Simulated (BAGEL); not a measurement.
**[GeH5]− (SMILES [H][Ge-]([H])([H])([H])[H]): RI-MP2/def2-TZVPP (density fitting with qzvpp-jkfit)**

Aim: the energy change on altering one bond length of [GeH5]− at RI-MP2/def2-TZVPP (density fitting with qzvpp-jkfit), from 2 runs. 

The results are computed with BAGEL 1.2.2.

5 further runs of the same task are left out: 5 that didn't finish.

## 1. The molecule

[GeH5]−: 6 atoms, total charge -1, spin state singlet. As SMILES, `[H][Ge-]([H])([H])([H])[H]`. Geometry: a GFN2-xTB relaxation, a rough one for these elements and not checked as a minimum.

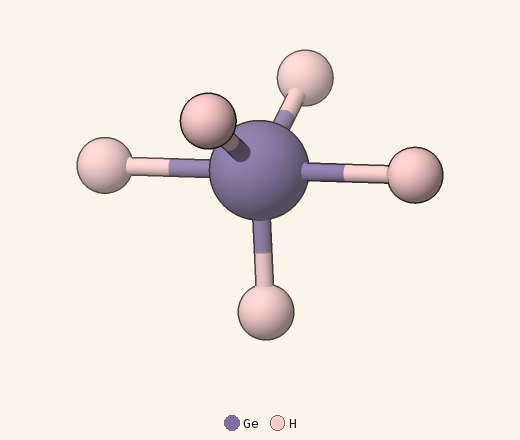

The structure, seen from a chosen angle (germanium purple, hydrogen pink).

## 2. The energy at RI-MP2/def2-TZVPP (density fitting with qzvpp-jkfit)

File input.json:

```json
{ "bagel": [

{
  "title": "molecule",
  "basis": "tzvpp",
  "df_basis": "qzvpp-jkfit",
  "angstrom": true,
  "geometry": [
    { "atom": "Ge", "xyz": [    0.000170,   -0.001050,    0.006590 ] },
    { "atom": "H", "xyz": [   -0.023480,   -0.005740,    1.768690 ] },
    { "atom": "H", "xyz": [    0.022000,    0.009450,   -1.774870 ] },
    { "atom": "H", "xyz": [    1.514900,    0.010990,    0.015670 ] },
    { "atom": "H", "xyz": [   -0.767040,    1.304120,    0.000050 ] },
    { "atom": "H", "xyz": [   -0.746540,   -1.317780,   -0.016130 ] }
  ]
},
{ "title": "hf", "charge": -1 },
{ "title": "mp2", "charge": -1, "ncore": 9 }

]}
```

Launch:

```console
$ BAGEL_NUM_THREADS=1 BAGEL input.json > input.out
```

The program printed:

```text
* using 1 threads per process

  ===============================================================
  ===============================================================

  *** Geometry ***

  { "atom" : "Ge", "xyz" : [      0.000321,     -0.001984,      0.012453 ] },
  { "atom" : "H", "xyz" : [     -0.044371,     -0.010847,      3.342340 ] },
  { "atom" : "H", "xyz" : [      0.041574,      0.017858,     -3.354018 ] },
  { "atom" : "H", "xyz" : [      2.862746,      0.020768,      0.029612 ] },
  { "atom" : "H", "xyz" : [     -1.449496,      2.464430,      0.000094 ] },
  { "atom" : "H", "xyz" : [     -1.410756,     -2.490243,     -0.030481 ] },

  Number of auxiliary basis functions:      356

  Since a DF basis is specified, we compute 2- and 3-index integrals:
    o Being stored without compression. Storage requirement is 0.040 GB

  Number of basis functions:      118
  Number of electrons      :       37

    * METHOD: MOLECULE                             0.17

  *** RHF ***

  === Nuclear Repulsion ===
    54.7797144814

      * DIIS with orbital gradients will be used.

  === RHF iteration (tzvpp) ===
      0      -2078.14484207          0.00657183           0.05
      1      -2078.17314081          0.00172156           0.05
      2      -2078.17526540          0.00045031           0.05
      3      -2078.17539265          0.00018224           0.05
      4      -2078.17541155          0.00002366           0.05
      5      -2078.17541218          0.00000491           0.05
      6      -2078.17541223          0.00000129           0.05
      7      -2078.17541224          0.00000040           0.05
      8      -2078.17541224          0.00000007           0.06
      9      -2078.17541224          0.00000002           0.05
     10      -2078.17541224          0.00000001           0.08
    * SCF iteration converged.

    * Permanent dipole moment:
           (   -0.000106,     0.005074,    -0.060075) a.u.

    * METHOD: HF                                   0.80

  *** RHF ***

  === Nuclear Repulsion ===
    54.7797144814

      * DIIS with orbital gradients will be used.

  === RHF iteration (tzvpp) ===
      0      -2078.17541224          0.00000001           0.05
    * SCF iteration converged.

    * Permanent dipole moment:
           (   -0.000106,     0.005074,    -0.060075) a.u.

  === DF-MP2 calculation ===

    * freezing 9 orbitals
    * 3-index integral transformation done
    * assembly done

      MP2 correlation energy:   -0.3137333055      0.03

      MP2 total energy:       -2078.4891455451

    * METHOD: MP2                                  0.15

  ===============================================================
```

It took 1.5 s on 1 thread of Intel Xeon 6975P-C (Granite Rapids), shared host; peak memory 0.12 GiB.

## 3. The distorted shape at the same level

File input.json:

```json
{ "bagel": [

{
  "title": "molecule",
  "basis": "tzvpp",
  "df_basis": "qzvpp-jkfit",
  "angstrom": true,
  "geometry": [
    { "atom": "Ge", "xyz": [    0.896240,    1.579058,    0.033855 ] },
    { "atom": "H", "xyz": [    0.872590,    1.574368,    1.795955 ] },
    { "atom": "H", "xyz": [    0.918070,    1.589558,   -1.747605 ] },
    { "atom": "H", "xyz": [    2.410970,    1.591098,    0.042935 ] },
    { "atom": "H", "xyz": [    0.129030,    2.884228,    0.027315 ] },
    { "atom": "H", "xyz": [   -0.746540,   -1.317780,   -0.016130 ] }
  ]
},
{
  "title": "hf",
  "charge": -1
},
{
  "title": "mp2",
  "charge": -1,
  "ncore": 9
}

]}
```

Launch:

```console
$ BAGEL_NUM_THREADS=1 BAGEL input.json > input.out
```

The program printed:

```text
* using 1 threads per process

  ===============================================================
  ===============================================================

  *** Geometry ***

  { "atom" : "Ge", "xyz" : [      1.693648,      2.983987,      0.063977 ] },
  { "atom" : "H", "xyz" : [      1.648956,      2.975124,      3.393863 ] },
  { "atom" : "H", "xyz" : [      1.734901,      3.003829,     -3.302495 ] },
  { "atom" : "H", "xyz" : [      4.556073,      3.006739,      0.081135 ] },
  { "atom" : "H", "xyz" : [      0.243831,      5.450401,      0.051618 ] },
  { "atom" : "H", "xyz" : [     -1.410756,     -2.490243,     -0.030481 ] },

  Number of auxiliary basis functions:      356

  Since a DF basis is specified, we compute 2- and 3-index integrals:
    o Being stored without compression. Storage requirement is 0.040 GB

  Number of basis functions:      118
  Number of electrons      :       37

    * METHOD: MOLECULE                             0.13

  *** RHF ***

  === Nuclear Repulsion ===
    48.3479810381

      * DIIS with orbital gradients will be used.

  === RHF iteration (tzvpp) ===
      0      -2078.03137440          0.00554256           0.05
      1      -2078.06616048          0.00158369           0.05
      2      -2078.06870226          0.00055912           0.04
      3      -2078.06898564          0.00021544           0.04
      4      -2078.06904817          0.00008210           0.05
      5      -2078.06906347          0.00002186           0.05
      6      -2078.06906463          0.00000296           0.05
      7      -2078.06906464          0.00000079           0.04
      8      -2078.06906464          0.00000024           0.04
      9      -2078.06906464          0.00000008           0.05
     10      -2078.06906464          0.00000003           0.05
     11      -2078.06906464          0.00000001           0.05
     12      -2078.06906464          0.00000000           0.05
    * SCF iteration converged.

    * Permanent dipole moment:
           (   -1.864015,    -3.284452,    -0.087456) a.u.

    * METHOD: HF                                   0.76

  *** RHF ***

  === Nuclear Repulsion ===
    48.3479810381

      * DIIS with orbital gradients will be used.

  === RHF iteration (tzvpp) ===
      0      -2078.06906464          0.00000000           0.04
    * SCF iteration converged.

    * Permanent dipole moment:
           (   -1.864015,    -3.284452,    -0.087456) a.u.

  === DF-MP2 calculation ===

    * freezing 9 orbitals
    * 3-index integral transformation done
    * assembly done

      MP2 correlation energy:   -0.3111219314      0.03

      MP2 total energy:       -2078.3801865759

    * METHOD: MP2                                  0.13

  ===============================================================
```

It took 1.3 s on 1 thread of Intel Xeon 6975P-C (Granite Rapids), shared host; peak memory 0.12 GiB.

## 4. Outcome

Level: RI-MP2/def2-TZVPP (density fitting with qzvpp-jkfit), 9 core orbitals frozen.

| quantity | value |
| --- | --- |
| first shape: total energy | -2078.48915 Eh |
| first shape: correlation energy (9 core orbitals frozen) | -313.7 mEh |
| distorted shape: total energy | -2078.38019 Eh |
| distorted shape: correlation energy (9 core orbitals frozen) | -311.1 mEh |
| energy change with the Ge1–H6 bond stretched from 1.514 to 3.331 Å | 2.965 eV |

With the Ge1–H6 bond stretched from 1.514 to 3.331 Å the energy rises by 2.96 eV (68 kcal/mol). The first shape isn't relaxed at this level, so the change isn't measured from a minimum.
